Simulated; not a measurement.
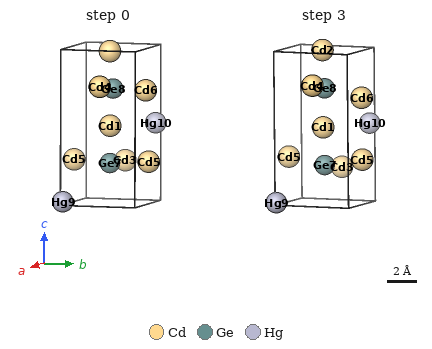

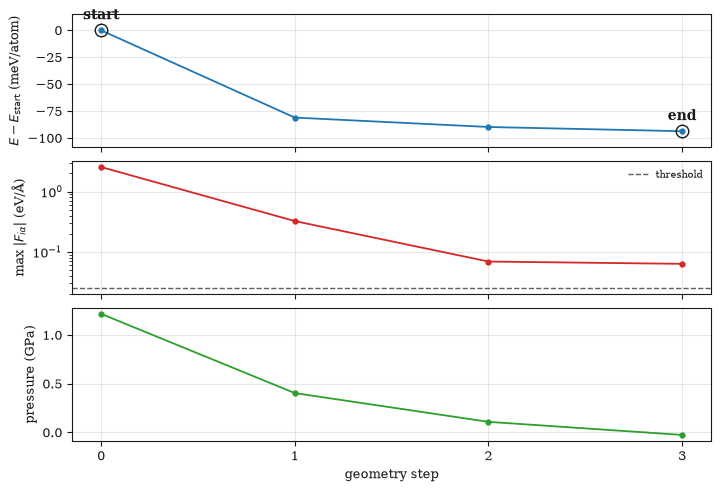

First and last geometry of a relaxation of crystalline Cd₃HgGe (a generated structure, set up in P1) (coarse preliminary run), with the history of the run. The picture is a spheres-only view of the cell of the calculation, seen slightly off an axis.

These are results of DFT PBE, scalar-relativistic, plane waves, PAW, not measurements. Set-up: plane-wave cutoff 420 eV; k-point mesh 4 × 4 × 2; occupations gaussian; smearing width 0.2 eV; no spin polarisation; cell and atoms relaxed; force threshold 0.025 eV/Å; at most 60 steps.

> Read the history and describe the run.

The run was cut off at its time limit before the relaxation converged, so the last structure is only a point on the way. After 3 geometry steps the energy has fallen by 93.6 meV per atom. The largest force component goes from 2.6 to 0.063 eV/Å. Pressure: 1.22 GPa at the start and −0.03 GPa at the end. The largest move relative to the cell is that of Cd3, 0.44 Å along [−2 1 −3]. By element the largest moves are Cd 0.44 Å, Ge 0.20 Å, Hg 0.14 Å. The drawn cell changes as follows: a 5.232 → 5.346 Å (+2.2 %), b 5.424 → 5.326 Å (−1.8 %), c 10.856 → 10.698 Å (−1.5 %), α 89.8° → 91.1°, β 90.4° → 89.8°, γ 91.9° → 93.1°; the volume changes by −1.2 %. Some distances before and after: Cd4–Hg9 3.932 → 3.531 Å, Cd2–Ge7 3.051 → 2.675 Å, Cd3–Hg9 3.641 → 3.286 Å, Cd6–Ge8 2.399 → 2.735 Å. Bond angles that change, for instance: Cd6–Ge8–Cd6 176.8° → 156.6°, Ge8–Cd6–Ge8 176.8° → 156.6°, Ge7–Cd5–Ge7 172.3° → 159.0°. The space group stays P1 (No. 1). The run took 6.7 min on 1 thread of Arm Neoverse V1, with other jobs on the host, peak memory 0.81 GiB.
